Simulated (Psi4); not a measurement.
# Single-point calculation, with input and output: SnH₂F

System: SnH₂F, multiplicity 2, SMILES [F][SnH2].
Method: CAM-B3LYP/def2-TZVPP, UKS, core potentials def2 (Psi4 1.11).

The geometry comes from this level: PBE0-D4/def2-TZVP.

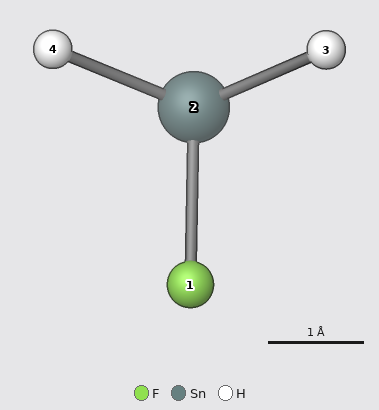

*The structure as given in the input (ball-and-stick view, seen on its broad side; atoms are numbered from 1 in the order of the input). Sticks mark near contacts.*

Bond lengths as drawn: F–Sn 1.93 Å and H–Sn 1.73 Å.

Input file (fh2sn.py)
```python
import psi4

psi4.set_memory('2200 MB')
psi4.set_num_threads(1)
psi4.core.set_output_file('fh2sn.out', False)

geom = psi4.geometry("""
0 2
F     -2.93398878    -0.35904796     1.21074753
Sn     0.05347925    -0.45769167    -0.88495874
H      2.23762470    -1.99252723     0.99040546
H      0.74776463     2.69512740    -1.35436671
units au
symmetry c1
no_reorient
no_com
""")

options = {'basis': 'def2-TZVPP', 'reference': 'uks', 'puream': True, 'e_convergence': 1e-09, 'd_convergence': 1e-08, 'scf_type': 'pk', 'dft_radial_points': 99, 'dft_spherical_points': 590, 'maxiter': 100}
psi4.set_options(options)

result, w = psi4.energy('cam-b3lyp', molecule=geom, return_wfn=True)
psi4.oeprop(w, 'DIPOLE', 'MULLIKEN_CHARGES', 'WIBERG_LOWDIN_INDICES')
print(f'total energy {result:.8f} hartree = {result * 27.211386:.5f} eV')
for k, v in sorted(psi4.core.scalar_variables().items()):
    print(f'{k:45s} {v:18.10f}')
```

Run as:
```bash
python fh2sn.py
```

Output
```
=> Loading Basis Set <=

    Name: DEF2-TZVPP
    Role: ORBITAL
    Keyword: BASIS

    !!!  WARNING: ECP capability is in beta. Please check occupations closely.  !!!

         ---------------------------------------------------------
                                   SCF
                              UKS Reference
                        1 Threads,   2098 MiB Core
         ---------------------------------------------------------

  ==> Geometry <==

    Molecular point group: c1
    Full point group: C1

    Geometry (in Bohr), charge = 0, multiplicity = 2:

       Center              X                  Y                   Z               Mass
    ------------   -----------------  -----------------  -----------------  -----------------
         F           -2.933988780000    -0.359047960000     1.210747530000    18.998403162730
         SN           0.053479250000    -0.457691670000    -0.884958740000   119.902201630000
         H            2.237624700000    -1.992527230000     0.990405460000     1.007825032230
         H            0.747764630000     2.695127400000    -1.354366710000     1.007825032230

  Running in c1 symmetry.

  Rotational constants: A =      0.54667  B =      0.25315  C =      0.18929 [cm^-1]
  Rotational constants: A =  16388.64512  B =   7589.28812  C =   5674.85162 [MHz]
  Nuclear repulsion =   71.224961432234309

  Charge       = 0
  Multiplicity = 2
  Electrons    = 33
  Nalpha       = 17
  Nbeta        = 16

  ==> Algorithm <==

  SCF Algorithm Type is PK.
  DIIS enabled.
  MOM disabled.
  Fractional occupation disabled.
  Guess Type is SAD.
  Energy threshold   = 1.00e-09
  Density threshold  = 1.00e-08
  Integral threshold = 1.00e-12

  ==> Primary Basis <==

  Basis Set: DEF2-TZVPP
    Blend: DEF2-TZVPP
    Number of shells: 39
    Number of basis functions: 109
    Number of Cartesian functions: 125
    Spherical Harmonics?: true
    Max angular momentum: 3

  Core potential: DEF2-TZVPP
    Number of shells: 4
    Number of ECP primitives: 18
    Number of ECP core electrons: 28
    Max angular momentum: 3

  ==> DFT Potential <==

   => LibXC <=

    Version 7.1.2

   => Composite Functional: CAM-B3LYP <=

    CAM-B3LYP Hyb-GGA Exchange-Correlation Functional

    Deriv               =              1
    GGA                 =           TRUE
    Meta                =          FALSE

    Exchange Hybrid     =           TRUE
    MP2 Hybrid          =          FALSE

   => Exchange Functionals <=

    0.3500         Becke 88 [omega = 0.3300]
    0.4600   Short-range recipe for B88 functional - erf [omega = 0.3300]

   => Exact (HF) Exchange <=

    0.4600            HF,LR [omega = 0.3300]
    0.1900               HF

   => Correlation Functionals <=

    0.1900   Vosko, Wilk & Nusair (VWN5)
    0.8100   Lee, Yang & Parr

   => LibXC Density Thresholds  <==

    XC_HYB_GGA_XC_CAM_B3LYP:  1.00E-14

   => Molecular Quadrature <=

    Radial Scheme          =       TREUTLER
    Pruning Scheme         =           NONE
    Nuclear Scheme         =       TREUTLER

    Blocking Scheme        =         OCTREE
    BS radius alpha        =              1
    Pruning alpha          =              1
    Radial Points          =             99
    Spherical Points       =            590
    Total Points           =         224523
    Total Blocks           =           1692
    Max Points             =            256
    Max Functions          =            108
    Weights Tolerance      =       1.00E-15

  ==> Integral Setup <==

  Using in-core PK algorithm.
   Calculation information:
      Number of atoms:                   4
      Number of AO shells:              39
      Number of primitives:             65
      Number of atomic orbitals:       125
      Number of basis functions:       109

      Integral cutoff                 1.00e-12
      Number of threads:                 1

  Performing in-core PK
  Using 53919030 doubles for integral storage.
  We computed 285151 shell quartets total.
  Whereas there are 304590 unique shell quartets.

  Computing range-separated integrals for PK
  We computed 285151 wK shell quartets total.
  Whereas there are 304590 wK unique shell quartets.

  ==> DiskJK: Disk-Based J/K Matrices <==

    J tasked:                  Yes
    K tasked:                  Yes
    wK tasked:                 Yes
    Omega:               3.300E-01
    Memory [MiB]:             1076
    Schwarz Cutoff:          1E-12

  Cached 50.0% of DFT collocation blocks in 0.275 [GiB].

  Minimum eigenvalue in the overlap matrix is 3.8805477898E-03.
  Reciprocal condition number of the overlap matrix is 8.7713712053E-04.
    Using symmetric orthogonalization.

  ==> Pre-Iterations <==

  SCF Guess: Superposition of Atomic Densities via on-the-fly atomic UHF (no occupation information).

 WARNING: Atomic UHF is not converging! Try casting from a smaller basis or call Rob at CCMST.
   -------------------------
    Irrep   Nso     Nmo
   -------------------------
     A        109     109
   -------------------------
    Total     109     109
   -------------------------

  ==> Iterations <==

                        Total Energy        Delta E     RMS |[F,P]|

   @UKS iter SAD:  -313.71417064807838   -3.13714e+02   0.00000e+00
   @UKS iter   1:  -315.17940911764379   -1.46524e+00   6.05400e-03 ADIIS/DIIS
   @UKS iter   2:  -315.12063833243718    5.87708e-02   7.91897e-03 ADIIS/DIIS
   @UKS iter   3:  -315.32729523129728   -2.06657e-01   1.43268e-03 ADIIS/DIIS
   @UKS iter   4:  -315.33441667015205   -7.12144e-03   1.79064e-04 ADIIS/DIIS
   @UKS iter   5:  -315.33458695546807   -1.70285e-04   4.59517e-05 DIIS
   @UKS iter   6:  -315.33460961839256   -2.26629e-05   1.26119e-05 DIIS
   @UKS iter   7:  -315.33461231165757   -2.69327e-06   5.51239e-06 DIIS
   @UKS iter   8:  -315.33461276379217   -4.52135e-07   1.13754e-06 DIIS
   @UKS iter   9:  -315.33461280981959   -4.60274e-08   5.42531e-07 DIIS
   @UKS iter  10:  -315.33461281816085   -8.34126e-09   1.15443e-07 DIIS
   @UKS iter  11:  -315.33461281860934   -4.48495e-10   4.66359e-08 DIIS
   @UKS iter  12:  -315.33461281864146   -3.21165e-11   1.91106e-08 DIIS
   @UKS iter  13:  -315.33461281865232   -1.08571e-11   6.34331e-09 DIIS
  Energy and wave function converged.

  ==> Post-Iterations <==

   Electrons on quadrature grid:
      Nalpha   =   17.0000001702 ; deviation = 1.702e-07
      Nbeta    =   16.0000001820 ; deviation = 1.820e-07
      Ntotal   =   33.0000003523 ; deviation = 3.523e-07

   @Spin Contamination Metric:   3.359406924E-03
   @S^2 Expected:                7.500000000E-01
   @S^2 Observed:                7.533594069E-01
   @S   Expected:                5.000000000E-01
   @S   Observed:                5.000000000E-01

    Orbital Energies [Eh]
    ---------------------

    Alpha Occupied:

       1A    -24.698770     2A     -5.199350     3A     -3.543864
       4A     -3.541258     5A     -3.537914     6A     -1.215832
       7A     -1.121778     8A     -1.121519     9A     -1.117990
      10A     -1.116908    11A     -1.101490    12A     -0.602356
      13A     -0.468534    14A     -0.463186    15A     -0.453020
      16A     -0.402175    17A     -0.292360

    Alpha Virtual:

      18A     -0.001125    19A      0.048533    20A      0.061707
      21A      0.118411    22A      0.120192    23A      0.158235
      24A      0.191675    25A      0.226595    26A      0.227749
      27A      0.245695    28A      0.316444    29A      0.356662
      30A      0.381889    31A      0.457772    32A      0.597909
      33A      0.633465    34A      0.655532    35A      0.675064
      36A      0.677371    37A      0.693205    38A      0.715324
      39A      0.729143    40A      0.808634    41A      0.839052
      42A      0.857653    43A      0.942446    44A      0.956780
      45A      0.994755    46A      1.024532    47A      1.053296
      48A      1.058169    49A      1.088379    50A      1.130423
      51A      1.140177    52A      1.160513    53A      1.169643
      54A      1.246739    55A      1.546065    56A      1.626498
      57A      2.067769    58A      2.069885    59A      2.210988
      60A      2.217245    61A      2.248219    62A      2.344641
      63A      2.359505    64A      2.371954    65A      2.429428
      66A      2.502167    67A      2.507288    68A      2.568714
      69A      2.685968    70A      2.714296    71A      3.237000
      72A      3.268393    73A      3.272606    74A      3.283318
      75A      3.302852    76A      3.349252    77A      3.368663
      78A      3.395073    79A      3.409791    80A      3.461262
      81A      3.500916    82A      3.745496    83A      3.772302
      84A      3.827303    85A      3.861524    86A      3.897945
      87A      3.936459    88A      3.971559    89A      4.114640
      90A      4.505154    91A      4.598535    92A      6.981353
      93A      6.985685    94A      6.988580    95A      6.989598
      96A      6.994399    97A      7.000966    98A      7.013424
      99A      8.382753   100A      8.392157   101A      8.519233
     102A      8.536511   103A      8.776381   104A     36.342330
     105A     36.897791   106A     37.014973   107A     37.123707
     108A     56.827790   109A    112.791027

    Beta Occupied:

       1A    -24.696588     2A     -5.197035     3A     -3.540335
       4A     -3.539092     5A     -3.537219     6A     -1.211436
       7A     -1.118142     8A     -1.116795     9A     -1.114431
      10A     -1.114356    11A     -1.098094    12A     -0.581309
      13A     -0.458951    14A     -0.452989    15A     -0.445624
      16A     -0.383698

    Beta Virtual:

      17A     -0.101074    18A      0.005310    19A      0.055674
      20A      0.074071    21A      0.127058    22A      0.127585
      23A      0.164339    24A      0.196910    25A      0.231349
      26A      0.240860    27A      0.261364    28A      0.322640
      29A      0.360462    30A      0.391815    31A      0.467643
      32A      0.609938    33A      0.638035    34A      0.664626
      35A      0.680997    36A      0.682084    37A      0.701789
      38A      0.724941    39A      0.737311    40A      0.813878
      41A      0.850061    42A      0.868126    43A      0.950142
      44A      0.968225    45A      1.005289    46A      1.036711
      47A      1.062095    48A      1.075456    49A      1.102786
      50A      1.142669    51A      1.148686    52A      1.167441
      53A      1.176553    54A      1.255055    55A      1.554535
      56A      1.636751    57A      2.070118    58A      2.072354
      59A      2.215324    60A      2.219612    61A      2.256614
      62A      2.349490    63A      2.367480    64A      2.378541
      65A      2.434185    66A      2.508357    67A      2.511771
      68A      2.586199    69A      2.689297    70A      2.734283
      71A      3.250935    72A      3.280216    73A      3.281136
      74A      3.296828    75A      3.313171    76A      3.358985
      77A      3.372707    78A      3.406749    79A      3.424365
      80A      3.475807    81A      3.514524    82A      3.753748
      83A      3.789417    84A      3.845115    85A      3.878366
      86A      3.918707    87A      3.955848    88A      3.987924
      89A      4.122246    90A      4.521667    91A      4.614446
      92A      6.984821    93A      6.988725    94A      6.992272
      95A      6.992600    96A      6.998018    97A      7.003232
      98A      7.016381    99A      8.387809   100A      8.397145
     101A      8.526437   102A      8.539832   103A      8.781519
     104A     36.342565   105A     36.900180   106A     37.016944
     107A     37.123804   108A     56.829975   109A    112.777612

    Final Occupation by Irrep:
              A
    DOCC [    16 ]
    SOCC [     1 ]
    NA   [    17 ]
    NB   [    16 ]

  @UKS Final Energy:  -315.33461281865232

   => Energetics <=

    Nuclear Repulsion Energy =             71.2249614322343092
    One-Electron Energy =                -659.1981996615481876
    Two-Electron Energy =                 293.9443090331718622
    DFT Exchange-Correlation Energy =     -21.3056836225103048
    Empirical Dispersion Energy =           0.0000000000000000
    VV10 Nonlocal Energy =                  0.0000000000000000
    Total Energy =                       -315.3346128186523174

  UHF NO Occupations:
  HONO-2 :   15  A 1.9993530
  HONO-1 :   16  A 1.9992107
  HONO-0 :   17  A 1.0000000
  LUNO+0 :   18  A 0.0007893
  LUNO+1 :   19  A 0.0006470
  LUNO+2 :   20  A 0.0001649
  LUNO+3 :   21  A 0.0000321

Computation Completed

Properties will be evaluated at   0.000000,   0.000000,   0.000000 [a0]

Properties computed using the SCF density matrix

 Multipole Moments:

 ------------------------------------------------------------------------------------
     Multipole            Electronic (a.u.)      Nuclear  (a.u.)        Total (a.u.)
 ------------------------------------------------------------------------------------

 L = 1.  Multiply by 2.5417464519 to convert [e a0] to [Debye]
 Dipole X            :         23.0770218          -22.2439662            0.8330556
 Dipole Y            :         12.5091847          -12.5980482           -0.0888635
 Dipole Z            :          8.2291549           -8.9363258           -0.7071709
 Magnitude           :                                                    1.0963435

 ------------------------------------------------------------------------------------

	total time  =         17 seconds =       0.28 minutes

Properties will be evaluated at   0.000000,   0.000000,   0.000000 [a0]
OEProp: No title given, name of density matrix used for the following properties is 'SCF alpha density'

 Multipole Moments:

 ------------------------------------------------------------------------------------
     Multipole            Electronic (a.u.)      Nuclear  (a.u.)        Total (a.u.)
 ------------------------------------------------------------------------------------

 L = 1.  Multiply by 2.5417464519 to convert [e a0] to [Debye]
 Dipole X            :         23.0770218          -22.2439662            0.8330556
 Dipole Y            :         12.5091847          -12.5980482           -0.0888635
 Dipole Z            :          8.2291549           -8.9363258           -0.7071709
 Magnitude           :                                                    1.0963435

 ------------------------------------------------------------------------------------
  Mulliken Charges: (a.u.)
   Center  Symbol    Alpha    Beta     Spin     Total
       1     F     4.76900  4.72543  0.04357 -0.49443
       2    SN    10.99089 10.29162  0.69928  0.71749
       3     H     0.62005  0.49148  0.12858 -0.11153
       4     H     0.62005  0.49148  0.12858 -0.11153

   Total alpha = 17.00000, Total beta = 16.00000, Total charge =  0.00000

  Wiberg Bond Indices using Orthogonal Lowdin Orbitals:

  Total Bond Index:
  Irrep: 1 Size: 4 x 4

                 1                   2                   3                   4

    1     0.00000000000000     1.35630481420271     0.02815327234693     0.02815255019979
    2     1.35630481420271     0.00000000000000     1.07067616995539     1.07069665828882
    3     0.02815327234693     1.07067616995539     0.00000000000000     0.03175098861412
    4     0.02815255019979     1.07069665828882     0.03175098861412     0.00000000000000

  Alpha Contribution:
  Irrep: 1 Size: 4 x 4

                 1                   2                   3                   4

    1     0.00000000000000     0.65799351922830     0.01205954548253     0.01205921575720
    2     0.65799351922830     0.00000000000000     0.55703508299638     0.55704740278310
    3     0.01205954548253     0.55703508299638     0.00000000000000     0.01203209522862
    4     0.01205921575720     0.55704740278310     0.01203209522862     0.00000000000000

  Beta Contribution:
  Irrep: 1 Size: 4 x 4

                 1                   2                   3                   4

    1     0.00000000000000     0.69831129497441     0.01609372686440     0.01609333444259
    2     0.69831129497441     0.00000000000000     0.51364108695901     0.51364925550571
    3     0.01609372686440     0.51364108695901     0.00000000000000     0.01971889338550
    4     0.01609333444259     0.51364925550571     0.01971889338550     0.00000000000000

  Atomic Valences:

 #  #
 Irrep: 1
      1:    1.412610636749432
      2:    3.497677642446913
      3:    1.130580430916441
      4:    1.130600197102728
```

Standard output
```
total energy -315.33461282 hartree = -8580.69187 eV
CURRENT ENERGY                                   -315.3346128187
CURRENT REFERENCE ENERGY                         -315.3346128187
DD SOLVATION ENERGY                                 0.0000000000
DFT FUNCTIONAL TOTAL ENERGY                      -315.3346128187
DFT TOTAL ENERGY                                 -315.3346128187
DFT VV10 ENERGY                                     0.0000000000
DFT XC ENERGY                                     -21.3056836225
GRID ELECTRONS ALPHA                               17.0000001702
GRID ELECTRONS BETA                                16.0000001820
GRID ELECTRONS TOTAL                               33.0000003523
NUCLEAR REPULSION ENERGY                           71.2249614322
ONE-ELECTRON ENERGY                              -659.1981996615
PCM POLARIZATION ENERGY                             0.0000000000
PE ENERGY                                           0.0000000000
SCF ITERATION ENERGY                             -315.3346128187
SCF ITERATIONS                                     13.0000000000
SCF TOTAL ENERGY                                 -315.3346128187
TWO-ELECTRON ENERGY                               293.9443090332
XC GRID RADIAL POINTS                              99.0000000000
XC GRID SPHERICAL POINTS                          590.0000000000
XC GRID TOTAL POINTS                           224523.0000000000
```

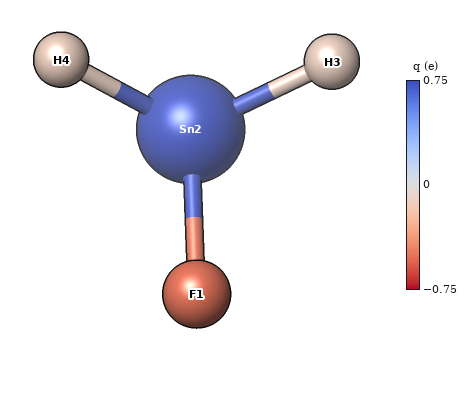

*Mulliken charges, as the colour of each atom (ball-and-stick view, seen on its broad side; atoms are numbered from 1 in the order of the input).*

By element: F −0.49, Sn +0.72 and H −0.11 e.

Results in brief

| quantity | value |
| --- | --- |
| outcome | converged |
| total energy | −315.334613 hartree |
| basis functions | 109 |
| ⟨S²⟩ | 0.753 |
| dipole moment | 2.79 D |
| hardware | 1 thread of Intel Xeon (Granite Rapids), 64 GiB of memory available, shared host |
| wall time | 18 s |
| peak memory | 0.9 GiB |
